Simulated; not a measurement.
# 1T-TaSTe monolayer in a perpendicular field

What dipole does a perpendicular field induce in the 1T-TaSTe monolayer? A positive field points along +c.

Program: an electronic-structure code. Level of theory: plane-wave DFT, PBE-D3(BJ), built-in PAW (set soft_1); PAW set soft_1. Results are calculated unless marked as measured.

## 1. The starting structure

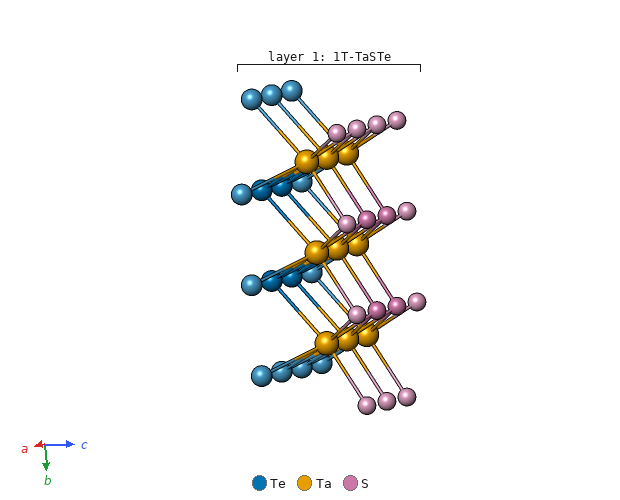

The cell as given, from the side, with the c axis across the page (tellurium blue, tantalum orange, sulfur pink). 2×2×1 cells are drawn. Some periodic images of atoms are drawn too.

The cell holds 3 atoms: 1 Te, 1 Ta and 1 S. Cell: a = 3.763 Å, b = 3.763 Å, c = 37.795 Å, α = 90.0°, β = 90.0°, γ = 120.0°. Vacuum lies along c.

## 2. Relaxing the slab

The starting cell is a guess, so the in-plane lattice and the atoms are relaxed first, with the slab cut off from its images along the normal.

Contents of input.yaml:

```yaml
crystal:
  lattice:
    - [3.762645, 0.0, 0.0]
    - [-1.8813225, 3.2585461554, 0.0]
    - [0.0, 0.0, 37.7947247295]
  atoms:
    - { symbol: Te, position: [0.6666666667, 0.3333333333, 0.4550899662] }
    - { symbol: Ta, position: [0.0, 0.0, 0.5071116983], spin: 1.0 }
    - { symbol: S, position: [0.3333333333, 0.6666666667, 0.5449100338] }
  periodic: [true, true, false]
magnetization:
  spin_polarized: true
kpoints:
  mp_grid: { grid: [12, 12, 1] }
hamiltonian:
  xc: pbe
  dispersion: d3bj
  pseudopotentials: { kind: paw, paw: { folder: soft_1 } }
scf:
  occupations: { method: fermi_dirac, width: 0.05 }
  convergence: { dr2_threshold: 1.0e-09 }
relax:
  f_tol: 0.004
  max_steps: 90
  cell: {}
output:
  write_potential: true
  write_density: true
  volumetric_format: npy
```

On the command line:

```bash
> dft run input.yaml --threads 2 --pin off --max-ram 3072MiB --backend cpu --events-out ev --progress --plain --runs-dir out
```

Numbers of over 12 decimals in the logs are rounded to 6 here.

Output:

```text
Warning: relax.cell: scf.convergence.dr2_threshold = 1e-9 eV is looser than the 1.672066973e-10 eV advised for a relaxation that steers and ends on the stress (1e-10 eV for each atom of the cell: 3, times the square of relax.cell.stress_2d_tol = 0.05 N/m over 13.4 Å (the atoms' height at the walk's start and 5 Å past either face), 3.733e-2 GPa, over a crystal's default 0.05). What an SCF threshold leaves in a stress goes as its square root, and in the free energy as the threshold itself, and one threshold admits the most on a small cell: [figures from the program's tests cut] Set scf.convergence.dr2_threshold to 1.672066973e-10 eV or tighter. [rest of the remark cut]
Engine: dft, aarch64-unknown-linux-gnu
Pseudopotentials: kind: paw
Pseudopotential: Te, paw, valence charge 16, recommended cutoff 420 eV (normal), soft_1/Te.paw
Pseudopotential: Ta, paw, valence charge 13, recommended cutoff 420 eV (normal), soft_1/Ta.paw
Pseudopotential: S, paw, valence charge 6, recommended cutoff 420 eV (normal), soft_1/S.paw
Functional definition: PBE
  parameter kappa = 0.804
  parameter beta = 0.066725
  exchange = pbe_x(kappa = kappa, mu = beta*pi^2/3)
  correlation = pbe_c(beta = beta)
Crystal: 3 atoms, lattice volume = 463.392 Å³
Basis set: ecut = 420 eV, 9091 PW (Γ), exchange–correlation on 54×54×512 points (8 copies of the dense FFT grid, shifted against one another)
Bands: 22, of which v1, the nominal top of the filled ones, is band 18 counted from 1 (17 counted from 0)
Symmetry: 6 space group operations
Space group: P3m1 (ITA 156), of the structure as read, at distance tolerance 7.7e-5 Å
Magnetic group: BNS 156.49 (UNI 1279), of the structure as read, at distance tolerance 7.7e-5 Å
k-points: 19 of 144 (time reversal used)
Non-local potential: Te, projectors of the file, l = 0: 2, l = 1: 2, l = 2: 2, l = 3: 1
Non-local potential: Ta, projectors of the file, l = 0: 3, l = 1: 2, l = 2: 2, l = 3: 1
Non-local potential: S, projectors of the file, l = 0: 2, l = 1: 2, l = 2: 1
PAW form: soft (Blöchl's): semilocal exchange-correlation on the pseudo side does not see the compensation charge
PAW one-centre angular grid: Te, 590 points (default); XC on 64 Gauss nodes
PAW one-centre angular grid: Ta, 590 points (default); XC on 64 Gauss nodes
PAW one-centre angular grid: S, 110 points (default); XC on 64 Gauss nodes
Initial density: superposition of atomic densities (neutral atoms: chi_scale 0, normalization atom)
Starting moments: Σ|m| = 1 μB on 1 of 3 sites
Initial wavefunctions: pseudopotential atomic-orbital guess
Functional: x = pbe(κ = 0.804, μ = 0.219515), c = pbe(β = 0.066725)
SCF iter   1: F=—  HF=-17818.113184 eV  |F-HF|=—  |Δ(HF+E_count)|=         —  Δρ=8.57e-3 (↑8.57e-3 ↓7.12e-3)  dr2=2.07e0  dr2_m=2.31e-2  M=0.642 μB ∫|m|=0.787 μB  β_m=0.30  ethr=3.10e-3  ⟨swp⟩=16.6  Hψ=7124  notcnv=0
Mixer restart at iter 1: flushing history
preconditioner: auto → LDOS  [metal: Δε(μ)=0.052 eV  Ē_g=7.492 eV  σ=0.050 eV  W_gap=0.25  n_scr=20 (ndim 8)  ℏωp=7.1 eV  f_vac=0.796  D(μ)=1.90/eV (n_scr^D=10)]
spin=Collinear: LDOS preconditioning applied to the charge; magnetization (m = ρ↑ − ρ↓) channel mixes plain (no charge-response kernel on spin).
SCF iter   2: F=—  HF=-17817.814525 eV  |F-HF|=—  |Δ(HF+E_count)|=   2.99e-1  Δρ=6.08e-3 (↑6.08e-3 ↓4.99e-3)  dr2=9.13e-1  dr2_m=1.27e-2  M=0.614 μB ∫|m|=0.759 μB  β_m=0.57  ethr=3.10e-3  ⟨swp⟩=2.1  Hψ=1320  notcnv=0
SCF iter   3: F=—  HF=-17817.711630 eV  |F-HF|=—  |Δ(HF+E_count)|=   1.03e-1  Δρ=1.54e-3 (↑1.54e-3 ↓1.51e-3)  dr2=2.88e-2  dr2_m=1.42e-3  M=0.509 μB ∫|m|=0.653 μB  β_m=0.79  ethr=2.61e-3  ⟨swp⟩=3.6  Hψ=1691  notcnv=0
SCF iter   4: F=—  HF=-17817.732889 eV  |F-HF|=—  |Δ(HF+E_count)|=         —  Δρ=1.75e-3 (↑1.75e-3 ↓1.05e-3)  dr2=1.86e-2  dr2_m=6.74e-3  M=0.322 μB ∫|m|=0.432 μB  β_m=0.79  ethr=8.22e-5  ⟨swp⟩=3.4  Hψ=2306  notcnv=0
SCF iter   5: F=—  HF=-17817.730738 eV  |F-HF|=—  |Δ(HF+E_count)|=   2.15e-3  Δρ=7.64e-4 (↑6.24e-4 ↓7.64e-4)  dr2=6.82e-4  dr2_m=1.98e-3  M=0.256 μB ∫|m|=0.341 μB  β_m=0.89  ethr=5.32e-5  ⟨swp⟩=2.7  Hψ=1619  notcnv=0
SCF iter   6: F=—  HF=-17817.733015 eV  |F-HF|=—  |Δ(HF+E_count)|=   2.28e-3  Δρ=5.26e-4 (↑5.26e-4 ↓3.42e-4)  dr2=1.21e-3  dr2_m=6.64e-4  M=0.182 μB ∫|m|=0.234 μB  β_m=0.84  ethr=1.95e-6  ⟨swp⟩=4.2  Hψ=2155  notcnv=0
SCF iter   7: F=—  HF=-17817.733721 eV  |F-HF|=—  |Δ(HF+E_count)|=   7.07e-4  Δρ=2.40e-4 (↑2.40e-4 ↓1.72e-4)  dr2=3.30e-4  dr2_m=1.53e-4  M=0.113 μB ∫|m|=0.140 μB  β_m=0.75  ethr=1.95e-6  ⟨swp⟩=3.6  Hψ=2010  notcnv=0
SCF iter   8: F=—  HF=-17817.733885 eV  |F-HF|=—  |Δ(HF+E_count)|=   1.64e-4  Δρ=1.05e-4 (↑1.00e-4 ↓1.05e-4)  dr2=2.43e-6  dr2_m=4.37e-5  M=0.069 μB ∫|m|=0.084 μB  β_m=0.86  ethr=9.42e-7  ⟨swp⟩=3.4  Hψ=1977  notcnv=0
SCF iter   9: F=—  HF=-17817.734014 eV  |F-HF|=—  |Δ(HF+E_count)|=   1.29e-4  Δρ=3.58e-5 (↑3.42e-5 ↓3.58e-5)  dr2=1.75e-6  dr2_m=4.96e-6  M=0.018 μB ∫|m|=0.021 μB  β_m=0.93  ethr=6.95e-9  ⟨swp⟩=6.1  Hψ=3090  notcnv=0
SCF iter  10: F=—  HF=-17817.734022 eV  |F-HF|=—  |Δ(HF+E_count)|=   7.72e-6  Δρ=1.14e-5 (↑1.14e-5 ↓1.06e-5)  dr2=3.49e-7  dr2_m=4.67e-7  M=0.004 μB ∫|m|=0.005 μB  β_m=0.96  ethr=5.01e-9  ⟨swp⟩=4.1  Hψ=2159  notcnv=0
SCF iter  11: F=—  HF=-17817.734022 eV  |F-HF|=—  |Δ(HF+E_count)|=   6.42e-7  Δρ=3.70e-6 (↑3.70e-6 ↓2.75e-6)  dr2=6.58e-8  dr2_m=3.63e-8  M=-0.002 μB ∫|m|=0.002 μB  β_m=0.86  ethr=9.98e-10  ⟨swp⟩=4.7  Hψ=2279  notcnv=0
SCF iter  12: F=—  HF=-17817.734022 eV  |F-HF|=—  |Δ(HF+E_count)|=   1.18e-7  Δρ=1.38e-6 (↑1.38e-6 ↓1.05e-6)  dr2=4.26e-9  dr2_m=5.61e-9  M=-0.001 μB ∫|m|=0.001 μB  β_m=0.86  ethr=1.88e-10  ⟨swp⟩=3.9  Hψ=1988  notcnv=0
SCF iter  13: F=—  HF=-17817.734022 eV  |F-HF|=—  |Δ(HF+E_count)|=   2.17e-8  Δρ=3.79e-7 (↑3.79e-7 ↓3.27e-7)  dr2=1.35e-10  dr2_m=4.95e-10  M=-0.000 μB ∫|m|=0.000 μB  β_m=0.93  ethr=1.22e-11  ⟨swp⟩=4.6  Hψ=2249  notcnv=0
SCF iter  14: F=—  HF=-17817.734022 eV  |F-HF|=—  |Δ(HF+E_count)|=   2.36e-9  Δρ=3.41e-8 (↑3.41e-8 ↓3.36e-8)  dr2=1.65e-11  dr2_m=1.48e-12  M=0.000 μB ∫|m|=0.000 μB  β_m=0.86  ethr=1.00e-12  ⟨swp⟩=5.2  Hψ=2507  notcnv=0
SCF iter  15: F=-17817.734022 eV  HF=-17817.734022 eV  |F-HF|=8.73e-11  |Δ(HF+E_count)|=  4.95e-10  Δρ=1.17e-8 (↑8.78e-9 ↓1.17e-8)  dr2=1.34e-12  dr2_m=2.35e-13  M=0.000 μB ∫|m|=0.000 μB  ethr=1.00e-12  ⟨swp⟩=8.4  Hψ=5263  notcnv=0
[...]
relax step   4: F+E_penalty+E_count = -17818.25473450 eV  Δ(F+E_penalty+E_count) = -3.109e-2 eV  max|allowed force component| = 1.264e-1 eV/Å  Δτ_max = 0.0493 Å  P = +0.474 N/m  Ω = 396.451 Å³  energy of the carried Pulay correction = +1.703e-3 eV  fix = [c, alpha, beta]  reactions: c +0.000 N/m  (12 SCF iters, accepted)
[...]
relax step   5: F+E_penalty+E_count = -17818.25674195 eV  Δ(F+E_penalty+E_count) = -2.007e-3 eV  max|allowed force component| = 3.066e-2 eV/Å  Δτ_max = 0.0117 Å  P = -0.051 N/m  Ω = 400.768 Å³  energy of the carried Pulay correction = +1.585e-3 eV  fix = [c, alpha, beta]  reactions: c -0.000 N/m  (10 SCF iters, accepted)
[...]
relax step   6: F+E_penalty+E_count = -17818.25679351 eV  Δ(F+E_penalty+E_count) = -5.156e-5 eV  max|allowed force component| = 1.098e-3 eV/Å  Δτ_max = 0.0013 Å  P = -0.002 N/m  Ω = 400.438 Å³  energy of the carried Pulay correction = +1.594e-3 eV  fix = [c, alpha, beta]  reactions: c -0.000 N/m  (8 SCF iters, accepted)
Basis set: ecut = 420 eV, 7789 PW (Γ), exchange–correlation on 48×48×512 points (8 copies of the dense FFT grid, shifted against one another)
Initial wavefunctions: pseudopotential atomic-orbital guess (no wavefunctions were taken with the density)
iter 1 solved again at ethr=3.61e-7 eV; its pass at ethr=3.10e-3 eV (dr2=1.27e-4 eV) is discarded
SCF iter   1: F=—  HF=-17818.255314 eV  |F-HF|=—  |Δ(HF+E_count)|=         —  Δρ=2.94e-5 (↑2.94e-5 ↓2.93e-5)  dr2=2.21e-6  dr2_m=2.96e-11  M=0.000 μB ∫|m|=0.000 μB  β_m=0.65  ethr=3.61e-7  ⟨swp⟩=6.7  Hψ=11376  notcnv=0
preconditioner: auto → LDOS  [metal: Δε(μ)=0.063 eV  Ē_g=7.942 eV  σ=0.050 eV  W_gap=0.30  n_scr=18 (ndim 8)  ℏωp=7.7 eV  f_vac=0.802  D(μ)=2.99/eV (n_scr^D=12)]
spin=Collinear: LDOS preconditioning applied to the charge; magnetization (m = ρ↑ − ρ↓) channel mixes plain (no charge-response kernel on spin).
SCF iter   2: F=—  HF=-17818.255403 eV  |F-HF|=—  |Δ(HF+E_count)|=   8.86e-5  Δρ=9.67e-6 (↑9.67e-6 ↓9.66e-6)  dr2=2.44e-7  dr2_m=2.10e-11  M=0.000 μB ∫|m|=0.000 μB  β_m=0.54  ethr=6.30e-9  ⟨swp⟩=3.3  Hψ=1752  notcnv=0
SCF iter   3: F=—  HF=-17818.255403 eV  |F-HF|=—  |Δ(HF+E_count)|=   5.09e-7  Δρ=3.41e-6 (↑3.41e-6 ↓3.41e-6)  dr2=4.15e-8  dr2_m=1.36e-11  M=0.000 μB ∫|m|=0.000 μB  β_m=0.60  ethr=6.98e-10  ⟨swp⟩=3.8  Hψ=1940  notcnv=0
SCF iter   4: F=—  HF=-17818.255403 eV  |F-HF|=—  |Δ(HF+E_count)|=   9.45e-8  Δρ=6.65e-7 (↑6.65e-7 ↓6.55e-7)  dr2=1.07e-8  dr2_m=8.55e-12  M=0.000 μB ∫|m|=0.000 μB  β_m=0.73  ethr=1.19e-10  ⟨swp⟩=3.1  Hψ=1721  notcnv=0
SCF iter   5: F=—  HF=-17818.255403 eV  |F-HF|=—  |Δ(HF+E_count)|=   7.76e-9  Δρ=1.16e-7 (↑1.16e-7 ↓1.09e-7)  dr2=7.10e-10  dr2_m=3.86e-12  M=0.000 μB ∫|m|=0.000 μB  β_m=0.67  ethr=3.05e-11  ⟨swp⟩=2.2  Hψ=1223  notcnv=0
SCF iter   6: F=-17818.255403 eV  HF=-17818.255403 eV  |F-HF|=9.20e-10  |Δ(HF+E_count)|=   2.52e-9  Δρ=4.35e-8 (↑4.35e-8 ↓2.72e-8)  dr2=9.77e-11  dr2_m=9.46e-13  M=0.000 μB ∫|m|=0.000 μB  ethr=2.03e-12  ⟨swp⟩=12.4  Hψ=7163  notcnv=0
the starting moments were not kept: the SCF closed with an absolute magnetisation of 1.0e-5 μB, where they sum to 1 μB in size (1 site). That is at most 0.1 of that sum. Measured as dr2_m measures the in/out step, that magnetisation stands 1.5e-11 eV from none, at or under the dr2_threshold of 1.0e-9 eV: it is no larger than a step whose dr2_m would equal this threshold.
SCF 7 converged in 6 iterations: F = -17818.255403 eV  dr2 = 9.77e-11
relax step   7: F+E_penalty+E_count = -17818.25540342 eV  Δ(F+E_penalty+E_count) = +1.390e-3 eV  max|allowed force component| = 1.686e-3 eV/Å  Δτ_max = 0.0000 Å  P = -0.008 N/m  Ω = 400.438 Å³  fix = [c, alpha, beta]  reactions: c -0.000 N/m  stress off target by 7.92e-3 N/m on what of the cell is left free  SCF on the basis re-selected at this cell (its energy is not comparable with the rows above)  (6 SCF iters)
basis re-selected at this cell: Δ(F+E_penalty+E_count) = +1.390e-3 eV, ΔP = -0.006 N/m vs the last step (what re-selecting the basis moved, of the pressure what is left beyond the Pulay correction that the steps carried, after the strain that the cell walked since its last selection, with what the two solves' SCF thresholds leave and, on support functions, any second-order correction that the steps lacked; it is no measure of the basis error at this ecutwfc). The dense FFT grid was sized anew with the basis: this SCF ran on 24×24×256 points, the steps before it on 27×27×256, so part of this shift can come from that change (see relax.cell in the input reference). [rest of the remark cut]
WARN: The input density's exchange-correlation potential varies sharply where the density is thin. Do not read a vacuum level from v_tot or v_xc, or from such a field of the output density. On a cell that repeats whose density bears no net charge and no dipole along the vacuum's axis use v_es (v_loc + v_h of the components); under efield.dipole_correction with no amplitude use v_es + v_field, which holds any external [...]
SCF converged after 6 iterations
Magnetization: 0.0000 μB (17.5000 up, 17.5000 down)
Absolute magnetization: 0.0000 μB (∫|ρ↑−ρ↓|, with the PAW one-centre terms)
Spin contamination: 0.0000 ħ² per cell (⟨S²⟩ above its minimum at these occupations)
Per-site moments (μB) at R_I (Å): [(-7.366037253073609e-8, 1.156610), (4.9565355935921046e-6, 1.016649), (5.010701944235311e-7, 1.016649)]
Free energy (F): -17818.255403 eV
Harris-Foulkes:  -17818.255403 eV  (|F-HF|=9.20e-10)
Internal energy: -17818.232479 eV  (E = F + TS)
E sigma→0 (E₀):  -17818.243941 eV
Entropy (-TS):   -0.022925 eV (-7.642 meV/atom)
Fermi energy:    -4.508803 eV
--- Per-component energies (eV) ---
  E_band       = -971.580271
  E_kinetic    = 671.069777
  E_local      = -84482.190595  (includes V_loc(G=0)·N_el)
  E_nonlocal   = 90.000285
  E_hartree    = 41838.888933
  E_xc         = -532.314123
  E_vxc        = -417.906720  (∫ρ·V_xc dr)
  E_paw        = -13585.364499  (= ΣΔE_a)
  E_vpaw       = -510.331312  (= ΣTr[D̂ρ^β])
  E_aug_tail   = 0.000184  (compensation charges beyond the density's cutoff)
  E_ewald      = 38182.657186
  E_disp       = -0.979625  (pairwise vdW)
  E_smearing   = -0.022925  (= −TS)
  E_closure    = 0.000000  (closes the sum)
  Σ components = -17818.255403   (vs F -17818.255403, Δ=0.00e0)
--- Forces (eV/Å), atoms counted from 1 ---
  atom   1  Te     0.00000000    -0.00000000    -0.00168677
  atom   2  Ta    -0.00000000    -0.00000000     0.00071466
  atom   3  S      0.00000000    -0.00000000     0.00097063
  max |Σ_I F_I| component: 1.47e-6 eV/Å
--- 2D stress c σ (N/m, compression-positive) ---
       -0.007923      -0.000000      -0.000000
       -0.000000      -0.007923       0.000000
       -0.000000       0.000000      -0.000000
  P = ½ c Tr σ = -0.0079 N/m
--- Band table (eV; the first three rows and the last of 38) ---
  k-point 0 ↑: bands = [... 14 lower, -7.4667, -4.4124, -4.4124, -4.1442, -3.8868, -3.8868, -1.2081, -0.4462]
  k-point 1 ↑: bands = [... 14 lower, -7.1926, -5.1736, -4.8045, -4.3096, -3.5035, -3.4914, -1.0505, -0.9460]
  k-point 2 ↑: bands = [... 14 lower, -7.0036, -6.4010, -5.2560, -4.5483, -3.3325, -3.0567, -1.4525, -0.6731]
  k-point 18 ↓: bands = [... 14 lower, -8.1484, -7.9715, -7.6381, -3.5171, -3.2581, -3.2563, -0.8012, -0.2144]
  the weakly bound empty levels are not read free of the cell's end (no_gap_told)
--- Relaxed structure (6 steps of the walk, 6 accepted, 1 SCFs on fresh bases) ---
  F+E_penalty+E_count = -17818.25540342 eV   max|allowed force component| = 1.686e-3 eV/Å   (the final SCF, on the basis selected at the relaxed cell)
  cell:  # Å, volume = 400.4378 Å³
    - [3.497733, -1.9607437397312505e-17, 0]
    - [-1.748866, 3.029126, 0]
    - [0, 0, 37.7947247295]
  atoms:
    - { symbol: Te, position: [0.666667, 0.333333, 0.455598] }
    - { symbol: Ta, position: [0, 0, 0.507065] }
    - { symbol: S, position: [0.333333, 0.666667, 0.544448] }
```

It took 3.1 min on 2 threads of Arm Neoverse V1, shared host; peak memory 0.83 GiB; 6.1 min of CPU time.

The steps of the relaxation:

| step | energy less that of the first step (eV) | largest force component (eV/Å) | volume (Å³) |
| --- | --- | --- | --- |
| 1 | 0.0000 | 1.4220 | 463.39 |
| 2 | -0.2478 | 1.3532 | 446.03 |
| 3 | -0.4896 | 0.0888 | 418.80 |
| 4 | -0.5207 | 0.1264 | 396.45 |
| 5 | -0.5227 | 0.0307 | 400.77 |
| 6 | -0.5228 | 0.0011 | 400.44 |
| 7* | -0.5214 | 0.0017 | 400.44 |

Relaxation steps marked * repeat the geometry before them on a plane-wave basis chosen anew for their cell, so energy and pressure can jump there.

Forces are held to the 6 operations that the run works with; a distortion that breaks them can't arise in this run.

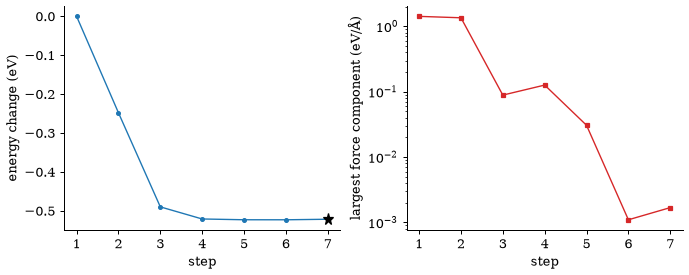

Energy and largest force along the relaxation. Stars mark steps on a basis chosen anew.

| cell as run | before | after | change |
| --- | --- | --- | --- |
| a (Å) | 3.763 | 3.498 | -7.0 % |
| b (Å) | 3.763 | 3.498 | -7.0 % |

The atoms that moved most (Å, along periodic axes as changes of fractional coordinates times the final cell, across vacuum about the mean position):

| atom | dx | dy | dz | length |
| --- | --- | --- | --- | --- |
| Te1 | 0.000 | 0.000 | 0.019 | 0.019 |
| S3 | 0.000 | 0.000 | -0.017 | 0.017 |

The relaxed structure:

```
Te Ta S
1.0
     3.49773    0.00000    0.00000
    -1.74887    3.02913    0.00000
     0.00000    0.00000   37.79472
Te Ta S
1 1 1
Direct
  0.66667 0.33333 0.45560
  0.00000 0.00000 0.50707
  0.33333 0.66667 0.54445
```

Numbers from this step:

- energy at zero smearing: -17818.2439 eV

The lattice constant a goes from 3.763 to 3.498 Å.

[end of part 1 of 2]

[Logs are printed without paths, hosts, clocks, repeated set-up lines and the standing remarks that a program may print on its own settings, such as how far it seeks lower states.]

[Hosts, paths, dates, database ids (printed as entryN), source tags and the programs' standing remarks are cut or masked in the printed files.]

[Maps of the electrostatic potential energy from the program leave out the sawtooth potential of an applied field or a dipole correction, so their vacuum need not be flat; planar profiles and work functions include it.]
